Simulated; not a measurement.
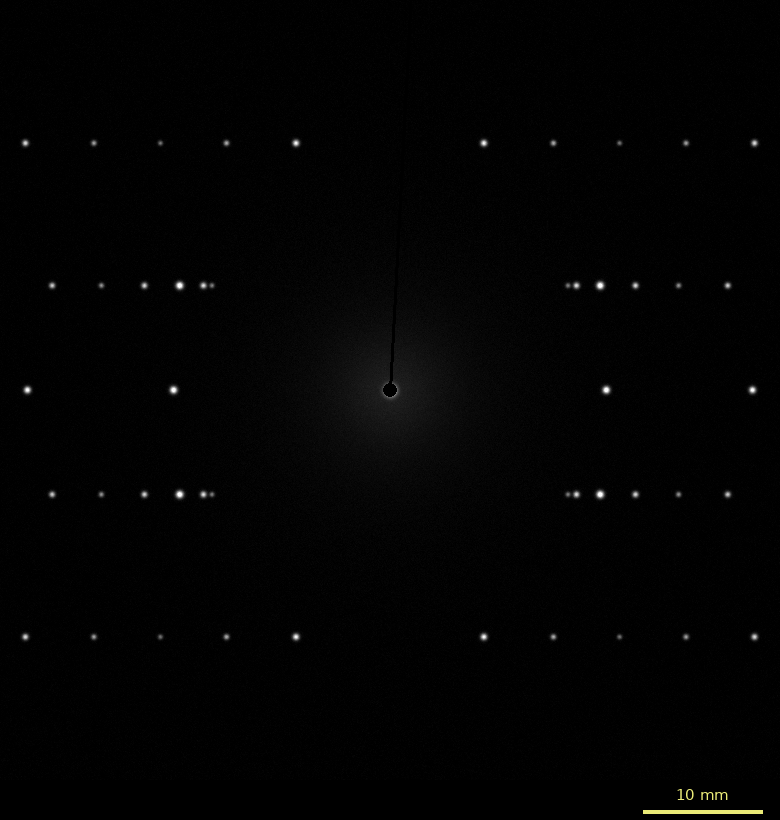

Simulated X-ray rotation photograph: Co Kα radiation (λ = 1.7902 Å), cylindrical film of radius 28.65 mm unrolled, rotation axis vertical and normal to the beam, kinematic intensities without Lorentz or polarisation factors, the film spanning ±63° about the beam; spots down to d = 1.61 Å.

> Measure the layer lines and find the identity period along the axis.

The first layer line lies 8.8 mm from the equator, so tan ν = 0.308, sin ν = 0.294 and the period is λ/sin ν = 6.09 Å. Further lines follow at 20.8 mm.

The crystal is Cm, space group P6_3/mmc (No. 194), a = 3.51 Å, c = 11.42 Å (hexagonal axes). Structure: the end point of a relaxation at fixed volume with DFT PBE, spin-orbit coupling, plane waves, PAW.

> About which axis was it rotated?

About [210] (or an equivalent direction), whose length in the conventional cell is 6.086 Å.

Run time: a run of the PBE fixed-volume relaxation with spin-orbit coupling behind this (4 atoms in its input) took 1.7 min of wall time on 8 threads of Intel Xeon Platinum 8259CL (Skylake/Cascade Lake), with a peak memory of 3.2 GiB. The host was shared with other jobs. The program was a development build.
